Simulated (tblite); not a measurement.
## Geometry relaxation, with input and output: C₆H₁₂OSi (part 1 of 2)

C₆H₁₂OSi, computed with GFN2-xTB geometry optimisation, gas phase (tblite 0.8.0).

It belongs to a series of runs on one base structure; here: SiH2 inserted into a C-O bond.

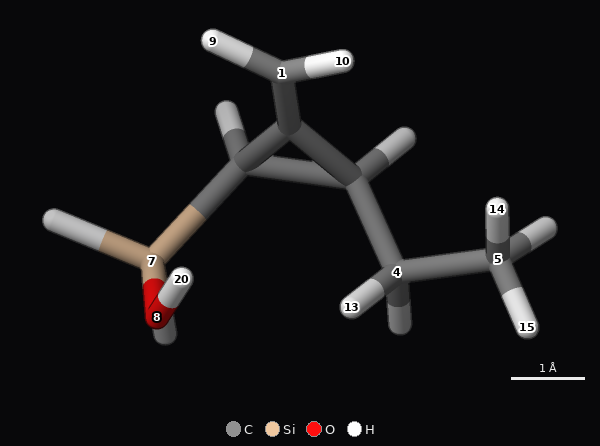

The input geometry (stick view, seen at an oblique angle; atoms are numbered from 1 in the order of the input). Bond lengths as drawn: C–C 1.33 to 1.59 Å, C–H 1.07 to 1.11 Å, C–Si 1.85 Å, H–O 0.97 Å, H–Si 1.47 to 1.48 Å and O–Si 1.67 Å.

## Results in brief

| quantity | value |
| --- | --- |
| outcome | converged |
| total energy | −673.4903 eV |
| hardware | 1 CPU thread, shared host |
| wall time | 1.2 s |
| peak memory | 0.18 GiB |

## The input
```
{"job": {"kind": "relax", "xc": "GFN2-xTB", "basis": "xTB"}, "charge": 0, "multiplicity": 1}
C      1.734900     1.256800     0.932900
C      0.741700     0.998200     0.088300
C      0.296400     0.114600    -0.905400
C     -0.097500    -1.289400    -0.606000
C      1.034200    -2.265200    -0.910300
C     -0.511800     1.394500    -0.409000
Si    -2.031000     1.268600     0.644300
O     -1.832300     0.277600     1.967800
H      1.696200     2.124200     1.584400
H      2.598600     0.621300     0.988000
H      0.743800     0.206000    -1.889900
H     -0.977200    -1.570100    -1.195600
H     -0.374900    -1.426200     0.465200
H      1.932200    -2.031900    -0.330500
H      0.730300    -3.282600    -0.691600
H      1.307100    -2.210000    -1.964300
H     -0.510600     2.254200    -1.066900
H     -2.395900     2.603400     1.152900
H     -3.166700     0.765500    -0.153200
H     -0.922900     0.201500     2.295900
```

The first line tells a small driver script what to run in tblite; the rest is the geometry in Å.

Run as:
```bash
OMP_NUM_THREADS=1 python <driver script> task.json out
```

## Output
```
step      E/eV     max force
  0    -673.14628    4.917
  1    -673.21257    5.252
  2    -673.37380    0.584
  3    -673.38972    0.328
  4    -673.40741    0.318
  5    -673.42168    0.323
  6    -673.43382    0.309
  7    -673.44438    0.219
  8    -673.44997    0.135
  9    -673.45245    0.107
 10    -673.45439    0.109
 11    -673.45679    0.123
 12    -673.45897    0.102
 13    -673.46051    0.084
 14    -673.46165    0.087
 15    -673.46282    0.098
 16    -673.46412    0.090
 17    -673.46535    0.103
 18    -673.46641    0.085
 19    -673.46741    0.080
 20    -673.46841    0.083
 21    -673.46926    0.072
 22    -673.46996    0.066
 23    -673.47064    0.055
 24    -673.47138    0.060
 25    -673.47205    0.065
 26    -673.47259    0.070
 27    -673.47306    0.047
 28    -673.47363    0.062
 29    -673.47427    0.066
 30    -673.47491    0.074
 31    -673.47544    0.064
 32    -673.47600    0.062
 33    -673.47660    0.062
 34    -673.47726    0.057
 35    -673.47771    0.054
 36    -673.47803    0.045
 37    -673.47829    0.046
 38    -673.47854    0.037
 39    -673.47873    0.040
 40    -673.47889    0.031
 41    -673.47905    0.040
 42    -673.47926    0.035
 43    -673.47946    0.040
 44    -673.47964    0.040
 45    -673.47983    0.040
 46    -673.48007    0.045
 47    -673.48044    0.047
 48    -673.48092    0.058
 49    -673.48142    0.053
 50    -673.48184    0.045
 51    -673.48224    0.049
 52    -673.48267    0.053
 53    -673.48318    0.059
 54    -673.48378    0.061
 55    -673.48432    0.057
 56    -673.48473    0.050
 57    -673.48501    0.044
 58    -673.48528    0.040
 59    -673.48558    0.036
 60    -673.48582    0.031
 61    -673.48595    0.027
 62    -673.48606    0.027
 63    -673.48621    0.028
 64    -673.48642    0.039
 65    -673.48668    0.037
 66    -673.48696    0.049
 67    -673.48727    0.058
 68    -673.48766    0.057
 69    -673.48807    0.066
 70    -673.48839    0.038
 71    -673.48857    0.029
 72    -673.48871    0.027
 73    -673.48888    0.041
 74    -673.48906    0.039
 75    -673.48917    0.020
 76    -673.48924    0.017
 77    -673.48931    0.019
 78    -673.48938    0.026
 79    -673.48947    0.023
 80    -673.48954    0.016
 81    -673.48958    0.012
 82    -673.48961    0.012
 83    -673.48964    0.012
 84    -673.48967    0.011
 85    -673.48970    0.012
 86    -673.48973    0.013
 87    -673.48975    0.012
 88    -673.48978    0.012
 89    -673.48981    0.015
 90    -673.48985    0.015
 91    -673.48988    0.015
 92    -673.48990    0.016
 93    -673.48992    0.014
 94    -673.48995    0.012
 95    -673.48998    0.013
 96    -673.49001    0.019
 97    -673.49005    0.019
 98    -673.49009    0.016
 99    -673.49014    0.017
100    -673.49018    0.016
101    -673.49021    0.012
102    -673.49024    0.011
103    -673.49027    0.012
104    -673.49030    0.012
105    -673.49032    0.009
```

## Trajectory as extended XYZ (Å, eV, eV/Å), 11 of the 106 frames kept, from step=0 to step=105
```
20
Properties=species:S:1:pos:R:3:forces:R:3 step=0 energy=-673.14628
C     1.7349    1.2568    0.9329   -0.8960   0.1390  -0.3570
C     0.7417    0.9982    0.0883    3.8060   0.9890   2.9510
C     0.2964    0.1146   -0.9054   -1.1010   0.2180  -1.3170
C    -0.0975   -1.2894   -0.6060   -0.6430  -0.8540   0.7800
C     1.0342   -2.2652   -0.9103    0.3140   0.1370  -0.1730
C    -0.5118    1.3945   -0.4090   -0.7670  -0.4790  -1.2240
Si   -2.0310    1.2686    0.6443   -1.0700  -0.3650   0.9780
O    -1.8323    0.2776    1.9678    0.6090   0.5150  -0.7360
H     1.6962    2.1242    1.5844    0.0830  -0.2420  -0.0960
H     2.5986    0.6213    0.9880    0.0910  -0.0030   0.0440
H     0.7438    0.2060   -1.8899   -0.0410   0.0970  -0.1330
H    -0.9772   -1.5701   -1.1956    0.0290  -0.0080  -0.0060
H    -0.3749   -1.4262    0.4652    0.1060   0.2780  -0.5910
H     1.9322   -2.0319   -0.3305   -0.2230  -0.0120  -0.0190
H     0.7303   -3.2826   -0.6916   -0.0170  -0.0700   0.0530
H     1.3071   -2.2100   -1.9643   -0.0190  -0.0260   0.0050
H    -0.5106    2.2542   -1.0669   -0.0290  -0.1100  -0.2410
H    -2.3959    2.6034    1.1529    0.1530  -0.0910  -0.0350
H    -3.1667    0.7655   -0.1532    0.2510  -0.1110   0.2360
H    -0.9229    0.2015    2.2959   -0.6360  -0.0020  -0.1190
20
Properties=species:S:1:pos:R:3:forces:R:3 step=10 energy=-673.45439
C     1.7674    1.2687    0.9724    0.0090  -0.0110   0.0000
C     0.8145    1.0139    0.1126    0.0390   0.0230  -0.0360
C     0.2773    0.1316   -0.9228   -0.0650   0.0190  -0.0480
C    -0.1216   -1.2973   -0.6114   -0.0060   0.0410   0.0250
C     1.0253   -2.2575   -0.9177   -0.0040   0.0060   0.0150
C    -0.5046    1.3549   -0.4258   -0.0590  -0.0130  -0.0580
Si   -2.0620    1.2755    0.6440    0.0390  -0.0270   0.0050
O    -1.8227    0.2793    1.9079   -0.0310  -0.0560   0.0060
H     1.7398    2.1175    1.6348   -0.0740   0.0570   0.0340
H     2.6470    0.6519    1.0378    0.0780  -0.0760  -0.0050
H     0.7046    0.2333   -1.9182    0.0030  -0.0060   0.0170
H    -0.9981   -1.5859   -1.1992    0.0230   0.0860  -0.0240
H    -0.3917   -1.3776    0.4417   -0.0230  -0.0250   0.0180
H     1.9010   -2.0094   -0.3230    0.0090   0.0290   0.0050
H     0.7375   -3.2808   -0.6911   -0.0200  -0.0220   0.0070
H     1.3002   -2.2052   -1.9695   -0.0080   0.0120   0.0070
H    -0.5225    2.1812   -1.1292    0.0410   0.0040  -0.0090
H    -2.3638    2.6202    1.1525    0.0430  -0.0420  -0.0660
H    -3.1752    0.6946   -0.1022    0.0310  -0.0240   0.0820
H    -0.9575    0.2019    2.3035   -0.0270   0.0240   0.0250
20
Properties=species:S:1:pos:R:3:forces:R:3 step=21 energy=-673.46926
C     1.7670    1.2665    0.9727    0.0020  -0.0050   0.0090
C     0.8307    1.0150    0.0939   -0.0390   0.0600   0.0010
C     0.2882    0.1383   -0.9401   -0.0150   0.0000  -0.0320
C    -0.1283   -1.2797   -0.6171   -0.0280  -0.0120   0.0060
C     1.0148   -2.2467   -0.9097   -0.0130   0.0020   0.0050
C    -0.4919    1.3565   -0.4439   -0.0520   0.0080  -0.0200
Si   -2.0395    1.2464    0.6382    0.0480  -0.0130   0.0020
O    -1.8143    0.2377    1.8944    0.0080  -0.0020   0.0150
H     1.7099    2.1101    1.6436    0.0010  -0.0120  -0.0130
H     2.6496    0.6517    1.0438    0.0410  -0.0050   0.0240
H     0.7106    0.2222   -1.9383    0.0240   0.0350   0.0070
H    -1.0013   -1.5418   -1.2205    0.0070  -0.0400  -0.0230
H    -0.4171   -1.3624    0.4315    0.0080   0.0360  -0.0180
H     1.8889   -1.9920   -0.3135   -0.0160   0.0110  -0.0160
H     0.7251   -3.2677   -0.6742   -0.0080  -0.0150  -0.0190
H     1.2892   -2.1951   -1.9620    0.0190  -0.0410   0.0230
H    -0.5103    2.1892   -1.1413    0.0120  -0.0260   0.0220
H    -2.3124    2.6093    1.1080   -0.0100  -0.0240   0.0150
H    -3.1749    0.6355   -0.0420    0.0330   0.0020   0.0000
H    -0.9894    0.2179    2.3736   -0.0220   0.0410   0.0110
20
Properties=species:S:1:pos:R:3:forces:R:3 step=32 energy=-673.47600
C     1.7610    1.2619    0.9712   -0.0010  -0.0160  -0.0280
C     0.8327    1.0136    0.0820   -0.0200   0.0130   0.0100
C     0.2929    0.1467   -0.9654    0.0420   0.0120   0.0440
C    -0.1340   -1.2705   -0.6467    0.0160   0.0210  -0.0150
C     1.0064   -2.2498   -0.9070   -0.0130  -0.0110   0.0130
C    -0.4887    1.3582   -0.4559    0.0010  -0.0300  -0.0060
Si   -2.0192    1.2236    0.6447   -0.0320   0.0080   0.0030
O    -1.7930    0.2183    1.9038    0.0170   0.0250  -0.0110
H     1.6918    2.1065    1.6413    0.0260  -0.0430  -0.0160
H     2.6467    0.6494    1.0486   -0.0130   0.0350   0.0230
H     0.7373    0.2491   -1.9524   -0.0430  -0.0250  -0.0130
H    -0.9996   -1.5439   -1.2559    0.0130   0.0250  -0.0360
H    -0.4360   -1.3294    0.3989   -0.0080  -0.0260   0.0060
H     1.8710   -1.9883   -0.3009    0.0100  -0.0020  -0.0200
H     0.7054   -3.2646   -0.6581   -0.0080  -0.0060   0.0030
H     1.2981   -2.2265   -1.9556    0.0130   0.0050   0.0210
H    -0.5115    2.1974   -1.1425   -0.0030   0.0210   0.0040
H    -2.3021    2.5826    1.1209   -0.0150  -0.0200   0.0020
H    -3.1466    0.5931   -0.0294    0.0190   0.0010   0.0030
H    -1.0176    0.2835    2.4554    0.0000   0.0130   0.0130
20
Properties=species:S:1:pos:R:3:forces:R:3 step=42 energy=-673.47926
C     1.7628    1.2592    0.9695    0.0030  -0.0060  -0.0160
C     0.8365    1.0174    0.0763    0.0120  -0.0290   0.0030
C     0.2971    0.1523   -0.9727    0.0250  -0.0010   0.0240
C    -0.1341   -1.2662   -0.6653    0.0080   0.0200  -0.0170
C     1.0044   -2.2546   -0.9030   -0.0130   0.0030   0.0030
C    -0.4869    1.3603   -0.4563    0.0070  -0.0190   0.0000
Si   -2.0128    1.2136    0.6491   -0.0300   0.0110   0.0130
O    -1.7707    0.2201    1.9144    0.0030   0.0080   0.0040
H     1.6937    2.0981    1.6456    0.0020  -0.0080  -0.0060
H     2.6500    0.6503    1.0512   -0.0090   0.0030  -0.0110
H     0.7277    0.2530   -1.9664   -0.0030   0.0170   0.0190
H    -0.9837   -1.5277   -1.3024    0.0010  -0.0130   0.0090
H    -0.4608   -1.3307    0.3728   -0.0140  -0.0090  -0.0170
H     1.8667   -1.9939   -0.2933   -0.0110   0.0000   0.0020
H     0.6903   -3.2637   -0.6461    0.0080   0.0010   0.0030
H     1.3093   -2.2476   -1.9479    0.0010   0.0170   0.0060
H    -0.5153    2.2029   -1.1385    0.0020   0.0160  -0.0020
H    -2.3203    2.5652    1.1310   -0.0080  -0.0090  -0.0250
H    -3.1271    0.5625   -0.0267    0.0120  -0.0040   0.0130
H    -1.0321    0.3402    2.5057    0.0050   0.0020  -0.0040
20
Properties=species:S:1:pos:R:3:forces:R:3 step=52 energy=-673.48267
C     1.7796    1.2464    0.9621   -0.0040  -0.0130   0.0060
C     0.8381    1.0013    0.0866    0.0200  -0.0200  -0.0060
C     0.2937    0.1550   -0.9748    0.0160  -0.0010   0.0180
C    -0.1490   -1.2670   -0.6957    0.0220   0.0310  -0.0200
C     1.0004   -2.2524   -0.8949   -0.0170   0.0190  -0.0050
C    -0.4838    1.3587   -0.4387   -0.0060  -0.0090  -0.0140
Si   -2.0138    1.2012    0.6572   -0.0310   0.0000   0.0090
O    -1.7440    0.2489    1.9477   -0.0410   0.0100   0.0120
H     1.7142    2.0791    1.6456    0.0070   0.0090   0.0000
H     2.6716    0.6436    1.0269   -0.0030  -0.0170  -0.0030
H     0.7304    0.2806   -1.9637   -0.0220  -0.0440   0.0210
H    -0.9681   -1.5266   -1.3734    0.0100   0.0080   0.0310
H    -0.5233   -1.3423    0.3266    0.0160   0.0200  -0.0400
H     1.8473   -1.9877   -0.2648   -0.0370   0.0060   0.0040
H     0.6828   -3.2621   -0.6422    0.0150   0.0170  -0.0170
H     1.3305   -2.2429   -1.9321    0.0150  -0.0140   0.0130
H    -0.5055    2.2121   -1.1072   -0.0020   0.0260  -0.0100
H    -2.3773    2.5587    1.0803    0.0100  -0.0200   0.0030
H    -3.1039    0.4951   -0.0009    0.0020  -0.0190   0.0010
H    -1.0251    0.4110    2.5522    0.0290   0.0130  -0.0040
```

Hardware used: one thread of Arm Neoverse N1. The machine was shared with other jobs.
